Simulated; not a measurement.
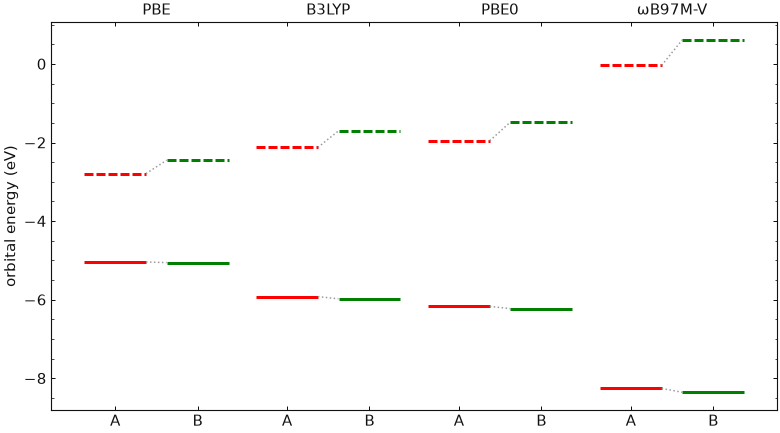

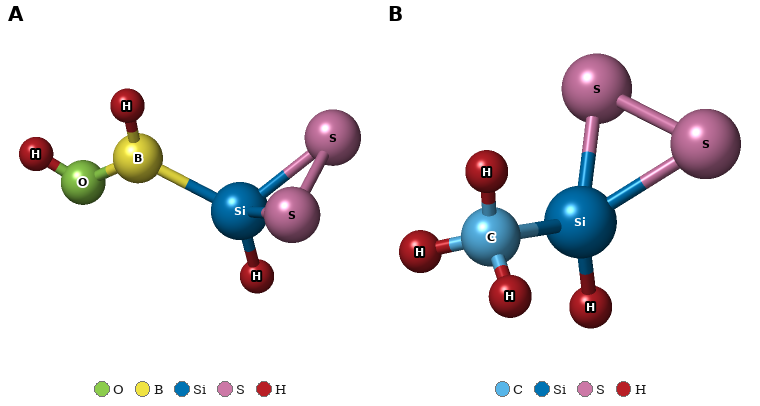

One change: A, BSiH₃S₂O (SMILES OB[SiH]1SS1), becomes B, CH₄S₂Si (SMILES C[SiH]1SS1). BH₂O (bound through B) on Si is replaced by CH₃. HOMO (solid) and LUMO (dashed) computed in def2-TZVPP at PBE0-D4/def2-TZVP geometries, both minima by their frequencies, gas phase. Empty levels above zero depend strongly on the basis.

**What does the change do to HOMO and LUMO?**

PBE: the HOMO falls by 0.02 eV, the LUMO rises by 0.34 eV, and the separation goes from 2.25 to 2.61 eV. B3LYP: the HOMO falls by 0.06 eV, the LUMO rises by 0.42 eV, and the separation goes from 3.80 to 4.28 eV. PBE0: the HOMO falls by 0.06 eV, the LUMO rises by 0.47 eV, and the separation goes from 4.22 to 4.75 eV. ωB97M-V: the HOMO falls by 0.10 eV, the LUMO rises by 0.65 eV, and the separation goes from 8.22 to 8.97 eV.

**Do the functionals agree on the effect?**

They agree on the direction for both levels; the HOMO shift lies between −0.10 and −0.02 eV and the LUMO shift between 0.34 and 0.65 eV, while the separations themselves differ by up to 6.4 eV between functionals.

Note: one conformer of each flexible molecule.
